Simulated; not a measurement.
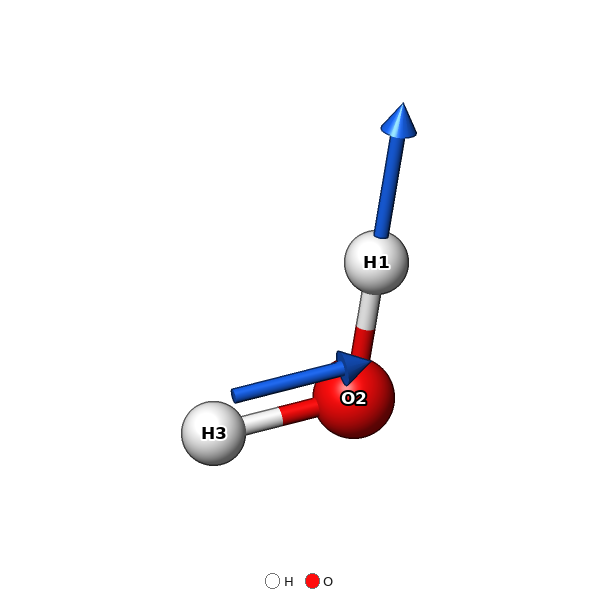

The arrows show one normal mode. Harmonic vibrations computed with RKS PBE0-D4/def2-TZVP at a stationary point of the same level.

Describe the motion.

Answer. Mostly out-of-phase stretching of 2 O–H bonds.

Estimate its harmonic wavenumber.

Answer. 3960 cm⁻¹; it is mode 3 of 3 counted from the lowest.

The PBE0-D4/def2-TZVP vibrational analysis behind this (3 atoms in its input) took 1.5 s of wall time on 4 threads of Intel Xeon at 2.5 GHz. The host was shared, and the program was a development build.
